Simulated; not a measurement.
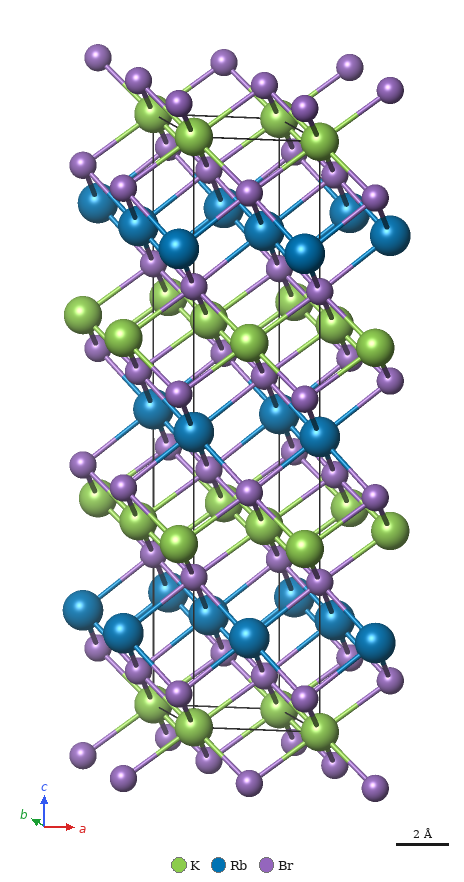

View slightly off an axis, drawn as a ball-and-stick model. Atoms at the boundary of the conventional unit cell (the box) are drawn once for each face, edge or corner they touch. Bonded atoms from the next cells complete the picture.

KRbBr2, α-NaFeO₂ type, space group R-3m (No. 166), a = 5.019 Å, b = 5.019 Å, c = 23.465 Å, α = 90.00°, β = 90.00°, γ = 120.00°. The cell started as a structure type filled with these elements by a generator (whether the compound takes this form wasn't checked). The cell was then strained or its atoms displaced on purpose. A calculation with the program used it as input.

This one geometry was computed with an electronic-structure code (DFT, plane waves, PAW) at three levels of theory: PBE, HSE06 and r2SCAN. It was relaxed with r2SCAN and then strained.

How does the band gap change with the level of theory?

PBE: a gap of 4.04 eV, direct; r2SCAN: a gap of 4.65 eV, direct; HSE06: a gap of 5.18 eV, direct.

Collect the results in a table.

| level | cutoff (eV) | k-mesh of the run's cell | gap (eV) | pressure (GPa) |
| --- | --- | --- | --- | --- |
| PBE | 420 | 6×6×6 | 4.04 | -0.6 |
| HSE06 | 420 | 4×4×4 | 5.18 | -0.8 |
| r2SCAN | 500 | 6×6×6 | 4.65 | -1.1 |

Gaps are taken on the k-mesh, the band path or extra points of each run.

Wall-clock times with 4 atoms in the input: PBE single point, 1.7 s; r2SCAN single point, 4.2 s; HSE06 single point, 58 s. They ran on 4 threads of Intel Xeon Platinum 8488C (Sapphire Rapids). The times give a sense of scale, and aren't a controlled comparison. The hosts were shared, and the program was a development build.
